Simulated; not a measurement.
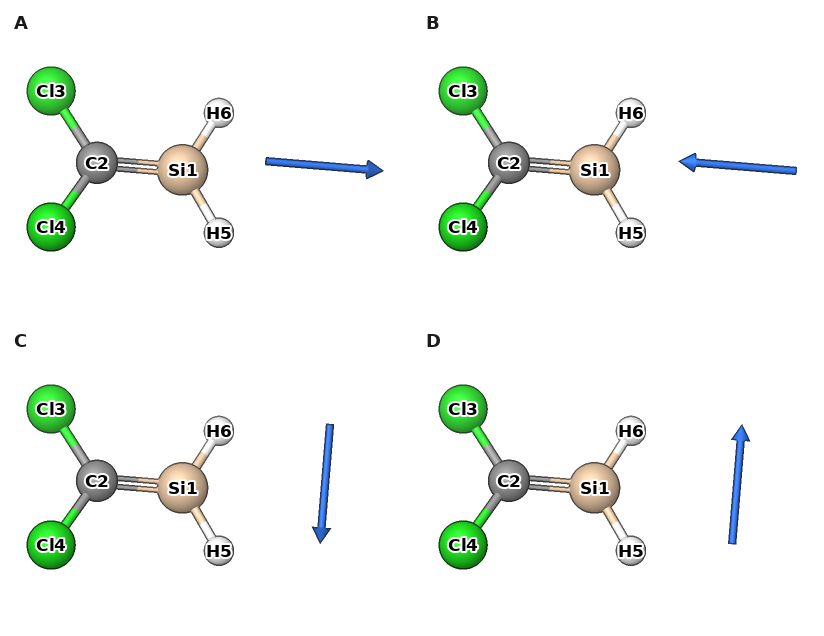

The same molecule four times, each with an arrow. The computed structure is the end point of a PBE0-D4/def2-TZVP optimisation. No frequency run is at hand to confirm it as a minimum. Method: RKS PBE0-D4/def2-TZVP.

Which arrow points along the dipole moment, from the negative to the positive end?

Answer. A. The dipole moment is 2.10 D; it points from the side of Cl3, Cl4 to the side of H5, H6 (the outermost atoms at the two ends).

Run time: the PBE0-D4/def2-TZVP run behind this (6 atoms in its input) needed 16 s of wall time on 2 threads of Arm Neoverse V2. The host was shared with other jobs. The program was a development build.
